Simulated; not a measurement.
# BH4Pt: what a guessed cell relaxes into, part 2 of 3

The task: take a trial cell of BH4Pt to zero force and stress.

DFT PBE, scalar-relativistic, plane waves, PAW. The steps go on from the part before.

## (4) Final relaxation

The end of the coarse run is made exact in the group found at a tolerance of 0.06 Å and reduced to its primitive cell.

Contents of input.yaml:

```yaml
crystal:
  lattice:
    - [-2.1076807825, 2.4244067076, 3.8872192334]
    - [2.1076807825, -2.4244067076, 3.8872192334]
    - [2.1076807825, 2.4244067076, -3.8872192334]
  atoms:
    - { symbol: B, position: [0.0, 0.5, 0.5] }
    - { symbol: H, position: [0.9235168816, 0.4236962716, 0.1585515206] }
    - { symbol: H, position: [0.265144751, 0.7649653609, 0.8414484794] }
    - { symbol: H, position: [0.734855249, 0.5763037284, 0.49982061] }
    - { symbol: H, position: [0.0764831184, 0.2350346391, 0.50017939] }
    - { symbol: Pt, position: [0.0, 0.0, 0.0] }
basis:
  ecutwfc: 420
kpoints:
  mp_grid: { grid: [12, 12, 12] }
hamiltonian:
  xc: pbe
scf:
  occupations: { method: gaussian, width: 0.1 }
output:
  forces: true
  stress: true
  eigenvalues: true
  write_density: true
  write_potential: true
  elf: true
  volumetric_format: npy
relax:
  adjacent_minimum: "off"
  f_tol: 0.01
  max_steps: 80
  cell: { stress_tol: 0.05 }
```

Started as:

```bash
$ dft run input.yaml --threads 1 --pin off --max-ram 2560MiB --backend cpu --events-out ev --progress --plain --runs-dir out
```

Log:

```text
Warning: RAYON_NUM_THREADS=1 ignored (pool sized by the plan → 1); use --threads N
Engine: dft, aarch64-unknown-linux-gnu
Pseudopotentials: kind: paw
Pseudopotential: B, paw, valence charge 3, recommended cutoff 420 eV (normal), B.paw
Pseudopotential: H, paw, valence charge 1, recommended cutoff 420 eV (normal), H.paw
Pseudopotential: Pt, paw, valence charge 18, recommended cutoff 420 eV (normal), Pt.paw
Functional definition: PBE
  parameter kappa = 0.804
  parameter beta = 0.06672455060314922
  exchange = pbe_x(kappa = kappa, mu = beta*pi^2/3)
  correlation = pbe_c(beta = beta)
Crystal: 6 atoms, lattice volume = 79.453 Å³
Basis set: ecut = 420 eV, 1559 PW (Γ), exchange–correlation on 72×72×72 points (8 copies of the dense FFT grid, shifted against one another)
Bands: 19, of which v1, the nominal top of the filled ones, is band 13 counted from 1 (12 counted from 0)
Symmetry: 4 space group operations
Space group: I222 (ITA 23), of the structure as read, at distance tolerance 4.3e-5 Å
k-points: 280 of 1728 (time reversal used)
Non-local potential: B, projectors of the file, l = 0: 2, l = 1: 2, l = 2: 1
Non-local potential: H, projectors of the file, l = 0: 2, l = 1: 1
Non-local potential: Pt, projectors of the file, l = 0: 3, l = 1: 2, l = 2: 2, l = 3: 1
PAW form: soft (Blöchl's): semilocal exchange-correlation on the pseudo side does not see the compensation charge
PAW one-centre angular grid: B, 110 points (default); XC on 64 Gauss nodes
PAW one-centre angular grid: H, 110 points (default); XC on 64 Gauss nodes
PAW one-centre angular grid: Pt, 590 points (default); XC on 64 Gauss nodes
Initial density: superposition of atomic densities (neutral atoms: chi_scale 0, normalization atom), corrected by the library's trained network
Initial wavefunctions: pseudopotential atomic-orbital guess
Functional: x = pbe(κ = 0.804, μ = 0.2195149727645171), c = pbe(β = 0.06672455060314922)
SCF iter   1: F=—  HF=-12741.056694 eV  |F-HF|=—  |Δ(HF+E_count)|=         —  Δρ=1.08e-2  dr2=7.86e-2  ethr=1.77e-3  ⟨swp⟩=5.8  Hψ=27656  notcnv=0
preconditioner: auto → LDOS  [metal: Δε(μ)=0.008 eV  Ē_g=10.434 eV  σ=0.100 eV  W_gap=0.05  n_scr=14 (ndim 8)  ℏωp=17.2 eV  f_vac=0.239  D(μ)=1.60/eV (n_scr^D=10)  β→1.0]
SCF iter   2: F=—  HF=-12741.040262 eV  |F-HF|=—  |Δ(HF+E_count)|=   1.64e-2  Δρ=3.04e-3  dr2=7.19e-3  ethr=3.14e-4  ⟨swp⟩=2.1  Hψ=8954  notcnv=0  defer=421
SCF iter   3: F=—  HF=-12741.040472 eV  |F-HF|=—  |Δ(HF+E_count)|=   2.10e-4  Δρ=9.59e-4  dr2=9.10e-4  ethr=2.87e-5  ⟨swp⟩=2.4  Hψ=7664  notcnv=0  defer=421
SCF iter   4: F=—  HF=-12741.040320 eV  |F-HF|=—  |Δ(HF+E_count)|=   1.51e-4  Δρ=2.55e-4  dr2=3.26e-5  ethr=3.64e-6  ⟨swp⟩=2.1  Hψ=7242  notcnv=0  defer=421
SCF iter   5: F=—  HF=-12741.040317 eV  |F-HF|=—  |Δ(HF+E_count)|=   3.60e-6  Δρ=4.52e-5  dr2=9.34e-7  ethr=1.30e-7  ⟨swp⟩=2.3  Hψ=7627  notcnv=0  defer=421
SCF iter   6: F=-12741.040317 eV  HF=-12741.040317 eV  |F-HF|=4.18e-10  |Δ(HF+E_count)|=   2.08e-7  Δρ=5.30e-6  dr2=1.19e-8  ethr=4.00e-10  ⟨swp⟩=13.8  Hψ=38703  notcnv=0
SCF 1 converged in 6 iterations: F = -12741.040317 eV  dr2 = 1.19e-8
relax step   1: F+E_penalty+E_count = -12741.04031694 eV  Δ(F+E_penalty+E_count) = +0.000e0 eV  max|allowed force component| = 8.313e-2 eV/Å  Δτ_max = 0.0000 Å  P = -0.002 GPa  Ω = 79.453 Å³  (6 SCF iters, dr2 threshold 1.00e-7 eV, accepted)
Crystal: 6 atoms, lattice volume = 80.139 Å³
Basis set: ecut = 420 eV, 1575 PW (Γ), exchange–correlation on 72×72×72 points (8 copies of the dense FFT grid, shifted against one another)
Initial density: handed on by an earlier stage of this run
Initial wavefunctions: those handed on with the density
iter 1 solved again at ethr=1.13e-5 eV; its pass at ethr=3.10e-3 eV (dr2=2.82e-3 eV) is discarded
SCF iter   1: F=—  HF=-12741.052663 eV  |F-HF|=—  |Δ(HF+E_count)|=         —  Δρ=2.57e-3  dr2=2.83e-3  ethr=1.13e-5  ⟨swp⟩=1.0  Hψ=29978  notcnv=0
preconditioner: auto → LDOS  [metal: Δε(μ)=0.017 eV  Ē_g=10.511 eV  σ=0.100 eV  W_gap=0.09  n_scr=14 (ndim 8)  ℏωp=17.1 eV  f_vac=0.238  D(μ)=1.34/eV (n_scr^D=10)  β→1.0]
SCF iter   2: F=—  HF=-12741.052438 eV  |F-HF|=—  |Δ(HF+E_count)|=   2.25e-4  Δρ=3.40e-4  dr2=6.34e-5  ethr=1.13e-5  ⟨swp⟩=2.0  Hψ=6891  notcnv=0
SCF iter   3: F=—  HF=-12741.052446 eV  |F-HF|=—  |Δ(HF+E_count)|=   8.47e-6  Δρ=8.63e-5  dr2=5.76e-6  ethr=2.54e-7  ⟨swp⟩=2.0  Hψ=8229  notcnv=0
SCF iter   4: F=-12741.052446 eV  HF=-12741.052446 eV  |F-HF|=1.03e-7  |Δ(HF+E_count)|=   6.60e-7  Δρ=2.87e-5  dr2=3.72e-7  ethr=2.40e-9  ⟨swp⟩=11.0  Hψ=39483  notcnv=0
SCF 2 converged in 4 iterations: F = -12741.052446 eV  dr2 = 3.72e-7
relax step   2: F+E_penalty+E_count = -12741.05244565 eV  Δ(F+E_penalty+E_count) = -1.213e-2 eV  max|allowed force component| = 6.279e-2 eV/Å  Δτ_max = 0.0300 Å  P = +0.054 GPa  Ω = 80.139 Å³  energy of the carried Pulay correction = -6.262e-4 eV  (4 SCF iters, dr2 threshold 6.00e-7 eV, accepted)
Crystal: 6 atoms, lattice volume = 83.933 Å³
Basis set: ecut = 420 eV, 1643 PW (Γ), exchange–correlation on 72×72×72 points (8 copies of the dense FFT grid, shifted against one another)
iter 1 solved again at ethr=1.03e-4 eV; its pass at ethr=3.10e-3 eV (dr2=2.57e-2 eV) is discarded
SCF iter   1: F=—  HF=-12741.056594 eV  |F-HF|=—  |Δ(HF+E_count)|=         —  Δρ=6.43e-3  dr2=2.64e-2  ethr=1.03e-4  ⟨swp⟩=1.0  Hψ=31549  notcnv=0
preconditioner: auto → LDOS  [metal: Δε(μ)=0.014 eV  Ē_g=10.446 eV  σ=0.100 eV  W_gap=0.08  n_scr=14 (ndim 8)  ℏωp=16.7 eV  f_vac=0.289  D(μ)=1.10/eV (n_scr^D=4)  β→1.0]
SCF iter   2: F=—  HF=-12741.053285 eV  |F-HF|=—  |Δ(HF+E_count)|=   3.31e-3  Δρ=1.31e-3  dr2=8.49e-4  ethr=1.03e-4  ⟨swp⟩=2.5  Hψ=8581  notcnv=0
preconditioner: auto → none  [metal: Δε(μ)=0.008 eV  Ē_g=10.427 eV  σ=0.100 eV  W_gap=0.05  n_scr=14 (ndim 8)  ℏωp=16.7 eV  f_vac=0.278  D(μ)=1.01/eV (n_scr^D=0)  β→0.5]
SCF iter   3: F=—  HF=-12741.053496 eV  |F-HF|=—  |Δ(HF+E_count)|=   2.11e-4  Δρ=5.70e-4  dr2=4.38e-4  ethr=3.39e-6  ⟨swp⟩=2.1  Hψ=7703  notcnv=0
SCF iter   4: F=—  HF=-12741.053449 eV  |F-HF|=—  |Δ(HF+E_count)|=   4.63e-5  Δρ=4.00e-4  dr2=1.96e-4  ethr=1.75e-6  ⟨swp⟩=2.1  Hψ=7636  notcnv=0
SCF iter   5: F=—  HF=-12741.053418 eV  |F-HF|=—  |Δ(HF+E_count)|=   3.08e-5  Δρ=1.57e-4  dr2=3.16e-5  ethr=7.84e-7  ⟨swp⟩=1.6  Hψ=6247  notcnv=0
SCF iter   6: F=—  HF=-12741.053414 eV  |F-HF|=—  |Δ(HF+E_count)|=   4.58e-6  Δρ=3.78e-5  dr2=1.60e-6  ethr=1.26e-7  ⟨swp⟩=2.6  Hψ=7332  notcnv=0
SCF iter   7: F=-12741.053414 eV  HF=-12741.053414 eV  |F-HF|=2.89e-9  |Δ(HF+E_count)|=   1.14e-7  Δρ=4.71e-6  dr2=1.89e-8  ethr=2.34e-9  ⟨swp⟩=10.0  Hψ=36139  notcnv=0
SCF 3 converged in 7 iterations: F = -12741.053414 eV  dr2 = 1.89e-8
relax step   3: F+E_penalty+E_count = -12741.05341366 eV  Δ(F+E_penalty+E_count) = -9.680e-4 eV  max|allowed force component| = 7.666e-2 eV/Å  Δτ_max = 0.0668 Å  P = -0.068 GPa  Ω = 83.933 Å³  energy of the carried Pulay correction = -3.996e-3 eV  (7 SCF iters, dr2 threshold 5.85e-7 eV, accepted)
[... from here on, the SCF cycles and remarks between the steps are left out ...]
relax step   4: F+E_penalty+E_count = -12741.05891993 eV  Δ(F+E_penalty+E_count) = -5.506e-3 eV  max|allowed force component| = 1.064e-2 eV/Å  Δτ_max = 0.0303 Å  P = +0.111 GPa  Ω = 83.129 Å³  energy of the carried Pulay correction = -3.296e-3 eV  (6 SCF iters, dr2 threshold 3.67e-7 eV, accepted)
relax step   5: F+E_penalty+E_count = -12741.05900623 eV  Δ(F+E_penalty+E_count) = -8.630e-5 eV  max|allowed force component| = 3.038e-3 eV/Å  Δτ_max = 0.0066 Å  P = +0.091 GPa  Ω = 84.100 Å³  energy of the carried Pulay correction = -4.141e-3 eV  (6 SCF iters, dr2 threshold 6.45e-8 eV, accepted)
relax step   6: F+E_penalty+E_count = -12741.05727081 eV  Δ(F+E_penalty+E_count) = +1.735e-3 eV  max|allowed force component| = 1.371e-2 eV/Å  Δτ_max = 0.0242 Å  P = +0.054 GPa  Ω = 87.705 Å³  energy of the carried Pulay correction = -7.195e-3 eV  (7 SCF iters, dr2 threshold 3.96e-8 eV, accepted)
relax step   7: F+E_penalty+E_count = -12741.05740930 eV  Δ(F+E_penalty+E_count) = -1.385e-4 eV  max|allowed force component| = 1.875e-3 eV/Å  Δτ_max = 0.0020 Å  P = +0.001 GPa  Ω = 87.626 Å³  energy of the carried Pulay correction = -7.130e-3 eV  (5 SCF iters, dr2 threshold 1.57e-8 eV, accepted)
relax step   8: F+E_penalty+E_count = -12741.06698364 eV  Δ(F+E_penalty+E_count) = -9.574e-3 eV  max|allowed force component| = 2.627e-3 eV/Å  Δτ_max = 0.0000 Å  P = +0.088 GPa  Ω = 87.626 Å³  stress off target by 1.36e-1 GPa  SCF on the basis re-selected at this cell (its energy is not comparable with the rows above)  (7 SCF iters)
relax step   9: F+E_penalty+E_count = -12741.06657492 eV  Δ(F+E_penalty+E_count) = +4.087e-4 eV  max|allowed force component| = 1.025e-3 eV/Å  Δτ_max = 0.0105 Å  P = +0.054 GPa  Ω = 89.453 Å³  energy of the carried Pulay correction = -1.490e-3 eV  (6 SCF iters, dr2 threshold 4.63e-8 eV, accepted)
relax step  10: F+E_penalty+E_count = -12741.06380686 eV  Δ(F+E_penalty+E_count) = +2.768e-3 eV  max|allowed force component| = 8.839e-3 eV/Å  Δτ_max = 0.0254 Å  P = +0.053 GPa  Ω = 93.811 Å³  energy of the carried Pulay correction = -5.309e-3 eV  (7 SCF iters, dr2 threshold 1.84e-8 eV, accepted)
relax step  11: F+E_penalty+E_count = -12741.06382282 eV  Δ(F+E_penalty+E_count) = -1.596e-5 eV  max|allowed force component| = 8.273e-4 eV/Å  Δτ_max = 0.0008 Å  P = +0.004 GPa  Ω = 93.819 Å³  energy of the carried Pulay correction = -5.316e-3 eV  (5 SCF iters, dr2 threshold 1.03e-8 eV, accepted)
Basis set: ecut = 420 eV, 1805 PW (Γ), exchange–correlation on 80×80×80 points (8 copies of the dense FFT grid, shifted against one another)
iter 1 solved again at ethr=2.70e-7 eV; its pass at ethr=3.10e-3 eV (dr2=6.74e-5 eV) is discarded
SCF iter   1: F=—  HF=-12741.066228 eV  |F-HF|=—  |Δ(HF+E_count)|=         —  Δρ=2.88e-4  dr2=4.92e-6  ethr=2.70e-7  ⟨swp⟩=2.8  Hψ=40231  notcnv=0
preconditioner: auto → none  [insulator: Δε(μ)=0.223 eV  Ē_g=10.283 eV  σ=0.100 eV  W_gap=0.89  n_scr=14 (ndim 8)  ℏωp=15.8 eV  f_vac=0.354  D(μ)=0.20/eV (n_scr^D=0)  ε∞_Penn≈3.4]
SCF iter   2: F=—  HF=-12741.068740 eV  |F-HF|=—  |Δ(HF+E_count)|=   2.51e-3  Δρ=1.45e-4  dr2=1.33e-6  ethr=1.97e-8  ⟨swp⟩=2.0  Hψ=7739  notcnv=0
SCF iter   3: F=—  HF=-12741.069710 eV  |F-HF|=—  |Δ(HF+E_count)|=   9.69e-4  Δρ=3.84e-5  dr2=1.95e-6  ethr=5.31e-9  ⟨swp⟩=2.0  Hψ=7739  notcnv=0
SCF iter   4: F=—  HF=-12741.069720 eV  |F-HF|=—  |Δ(HF+E_count)|=   1.00e-5  Δρ=5.45e-6  dr2=1.05e-8  ethr=5.31e-9  ⟨swp⟩=2.0  Hψ=7451  notcnv=0
SCF iter   5: F=—  HF=-12741.069720 eV  |F-HF|=—  |Δ(HF+E_count)|=   3.12e-7  Δρ=1.88e-6  dr2=9.54e-10  ethr=4.19e-11  ⟨swp⟩=2.0  Hψ=7726  notcnv=0
SCF iter   6: F=-12741.069720 eV  HF=-12741.069720 eV  |F-HF|=1.79e-9  |Δ(HF+E_count)|=   4.83e-8  Δρ=2.39e-7  dr2=5.37e-11  ethr=1.00e-12  ⟨swp⟩=5.0  Hψ=26678  notcnv=0
SCF 12 converged in 6 iterations: F = -12741.069720 eV  dr2 = 5.37e-11
relax step  12: F+E_penalty+E_count = -12741.06972003 eV  Δ(F+E_penalty+E_count) = -5.897e-3 eV  max|allowed force component| = 5.259e-4 eV/Å  Δτ_max = 0.0000 Å  P = +0.024 GPa  Ω = 93.819 Å³  stress off target by 4.39e-2 GPa  SCF on the basis re-selected at this cell (its energy is not comparable with the rows above)  (6 SCF iters)
basis re-selected at this cell: Δ(F+E_penalty+E_count) = -5.897e-3 eV, ΔP = +0.020 GPa vs the last step (what re-selecting the basis moved, of the pressure what is left beyond the Pulay correction that the steps carried, after the strain that the cell walked since its last selection, with what the two solves' SCF thresholds leave and, on support functions, any second-order correction that the steps lacked; it is no measure of the basis error at this ecutwfc). The dense FFT grid was sized anew with the basis: this SCF ran on 40×40×40 points, the steps before it on 36×36×36, so part of this shift can come from that change (see relax.cell in the input reference). This SCF's stress stands 4.39e-2 GPa from its target on what of the cell is left free (relax.cell.stress_tol is 5.00e-2 GPa) and its largest allowed force component is 5.26e-4 eV/Å (relax.f_tol is 1.00e-2 eV/Å): within both
SCF converged after 6 iterations
Free energy (F): -12741.069720 eV
Harris-Foulkes:  -12741.069720 eV  (|F-HF|=1.79e-9)
Internal energy: -12741.068734 eV  (E = F + TS)
E sigma→0 (E₀):  -12741.069227 eV
Entropy (-TS):   -0.000986 eV (-0.164 meV/atom)
Fermi energy:    1.375335 eV
--- Per-component energies (eV) ---
  E_band       = -548.201325
  E_kinetic    = 739.217214
  E_local      = -3915.821644  (includes V_loc(G=0)·N_el)
  E_nonlocal   = 217.381688
  E_hartree    = 1544.888930
  E_xc         = -327.639121
  E_vxc        = -384.179797  (∫ρ·V_xc dr)
  E_paw        = -9535.133889  (= ΣΔE_a)
  E_vpaw       = -294.571853  (= ΣTr[D̂ρ^β])
  E_aug_tail   = -0.004440  (compensation charges beyond the density's cutoff)
  E_ewald      = -1463.957472
  E_smearing   = -0.000986  (= −TS)
  E_closure    = 0.000000  (closes the sum)
  Σ components = -12741.069720   (vs F -12741.069720, Δ=0.00e0)
--- Forces (eV/Å), atoms counted from 1 ---
  atom   1  B     -0.00000000     0.00000000     0.00000000
  atom   2  H      0.00032312    -0.00052587     0.00031782
  atom   3  H     -0.00032312     0.00052587     0.00031782
  atom   4  H     -0.00032312    -0.00052587    -0.00031782
  atom   5  H      0.00032312     0.00052587    -0.00031782
  atom   6  Pt     0.00000000     0.00000000    -0.00000000
  max |Σ_I F_I| component: 8.89e-18 eV/Å
--- Stress (GPa, compression-positive) ---
       -0.003909       0.000000      -0.000000
        0.000000       0.032643       0.000000
       -0.000000       0.000000       0.043867
  P = ⅓ Tr σ = 0.0242 GPa (0.242 kbar)
--- Band table (eV; the first three rows and the last of 280) ---
  k-point 0: bands = ["-96.5305", "-51.3786", "-50.5159", "-50.5127", "-9.8027", "-4.2441", "-4.2089", "-3.3814", "-1.3753", "-0.6427", "-0.6170", "-0.4687", "-0.1982", "5.8104", "7.2271", "7.4212", "9.1547", "9.6146", "9.8761"]
  k-point 1: bands = ["-96.5305", "-51.3786", "-50.5159", "-50.5127", "-9.7337", "-4.3305", "-4.2925", "-3.5639", "-1.3414", "-0.4864", "-0.4600", "-0.4590", "-0.2605", "5.9272", "7.1660", "7.5654", "8.6557", "9.1695", "10.0036"]
  k-point 2: bands = ["-96.5305", "-51.3785", "-50.5159", "-50.5126", "-9.5286", "-4.5383", "-4.4974", "-4.0689", "-1.2479", "-0.4413", "-0.3977", "-0.0679", "-0.0260", "6.0439", "6.9075", "7.7683", "8.2555", "8.5349", "10.1382"]
  k-point 279: bands = ["-96.5305", "-51.3786", "-50.5160", "-50.5127", "-9.7243", "-4.4299", "-4.2876", "-3.3517", "-0.9599", "-0.9008", "-0.7164", "-0.4782", "-0.1643", "5.7648", "6.2771", "7.3085", "8.5409", "8.7898", "11.3196"]
--- Relaxed structure (10 steps of the walk, 10 accepted, 2 SCFs on fresh bases) ---
  F+E_penalty+E_count = -12741.06972003 eV   max|allowed force component| = 5.259e-4 eV/Å   (the final SCF, on the basis selected at the relaxed cell)
  cell:  # Å, volume = 93.8187 Å³
    - [-2.1051538432997514, 2.6072450282924615, 4.273301560468778]
    - [2.1051538432997514, -2.6072450282924615, 4.273301560468778]
    - [2.1051538432997514, 2.6072450282924615, -4.273301560468778]
  atoms:
    - { symbol: B, position: [-3.228981482793599e-19, 0.5, 0.5] }
    - { symbol: H, position: [0.941473347619464, 0.4214184446252324, 0.18009829862060905] }
    - { symbol: H, position: [0.2413201460046234, 0.7613750489988551, 0.8199017013793911] }
    - { symbol: H, position: [0.7586798539953766, 0.5785815553747675, 0.5200549029942315] }
    - { symbol: H, position: [0.05852665238053606, 0.23862495100114514, 0.4799450970057685] }
    - { symbol: Pt, position: [-3.2289814827935824e-19, 5.201116764067002e-20, -3.406156290237456e-19] }
```

It took 9.9 min on 1 thread of Arm Neoverse V2, shared host; peak memory 0.78 GiB.

The steps of the relaxation:

```csv
step,energy from step 1 (eV/cell),largest force component (eV/Å),pressure (GPa),volume (Å³)
1,0.0000,0.0831,0.00,79.45
2,-0.0121,0.0628,0.05,80.14
3,-0.0131,0.0767,-0.07,83.93
4,-0.0186,0.0106,0.11,83.13
5,-0.0187,0.0030,0.09,84.10
6,-0.0170,0.0137,0.05,87.71
7,-0.0171,0.0019,0.00,87.63
8,-0.0267,0.0026,0.09,87.63
9,-0.0263,0.0010,0.05,89.45
10,-0.0235,0.0088,0.05,93.81
11,-0.0235,0.0008,0.00,93.82
12,-0.0294,0.0005,0.02,93.82
```

Step 1 is the start. Steps 8, 12 each repeat the geometry before them on a plane-wave basis chosen anew, so the energy can jump there without any move. The walk judges its steps with a correction for the finite basis (Pulay term) that this column leaves out, so accepted steps can climb here and lower ones be refused.

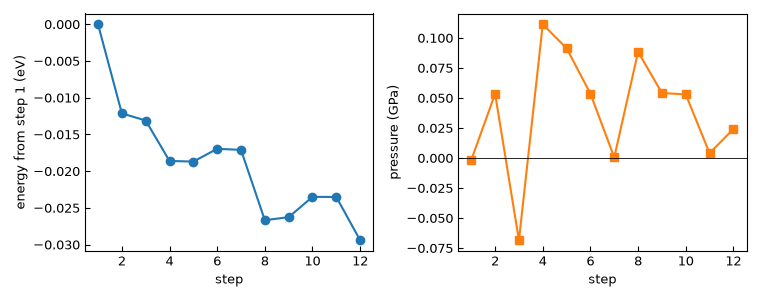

Energy and pressure along the relaxation.

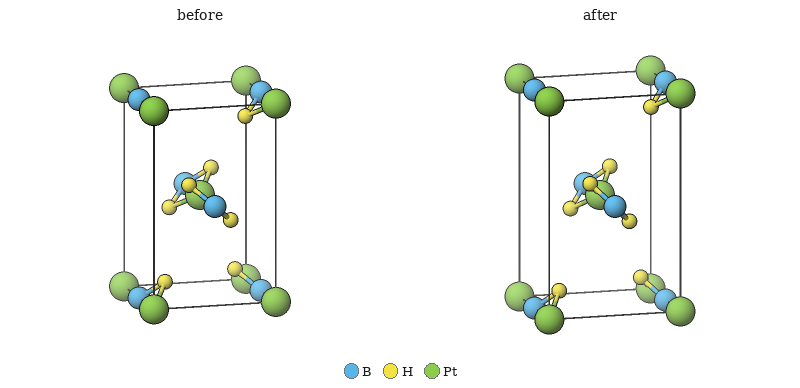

The structure before (left) and after (right) the relaxation, drawn at the same scale.

Lengths and angles in the start's conventional setting:

|  | before | after | change |
| --- | --- | --- | --- |
| a (Å) | 4.215 | 4.210 | -0.1 % |
| b (Å) | 4.849 | 5.214 | +7.5 % |
| c (Å) | 7.774 | 8.547 | +9.9 % |
| volume (Å³/atom) | 13.24 | 15.64 | +18.1 % |
| shortest distance (Å) | 1.320 | 1.317 | -0.2 % |
| space group (0.01 Å) | I222 | I222 | same |

The end holds layers, chains or molecules that no bond joins, and this functional has no dispersion term, so the space between them comes out too large.

Forces and stress were held to the start's 4 operations: a distortion of lower symmetry was not tested.

Axes a, b and c in the maps are those of this run's conventional cell (a, b, c = 4.210, 5.214, 8.547 Å).

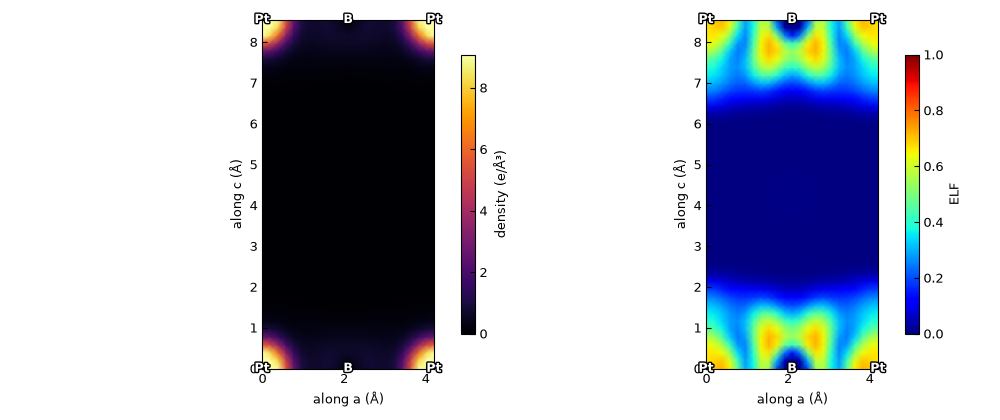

Density (left) and ELF (right) in a lattice plane of the grid's cell (edges 4.21 and 8.55 Å, at 0.000 of the third edge), which holds B and Pt. Only atoms in the plane are labelled; the density scale stops at 9.08 e/Å³. Both are smooth fields of the valence electrons: close to the nuclei they are not physical.

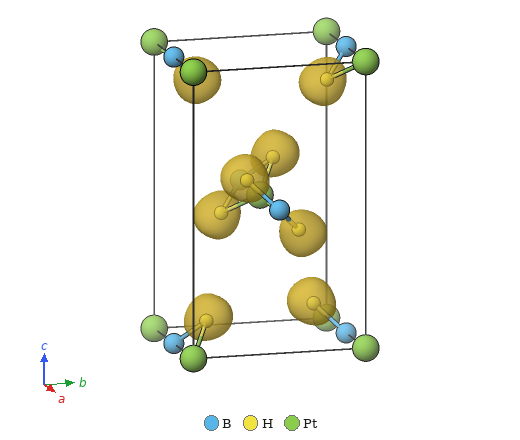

Surface of ELF = 0.85, drawn in one cell.

The highest ELF values outside the cores: 1.00 at H.

(Part 2 of 3 ends here.)
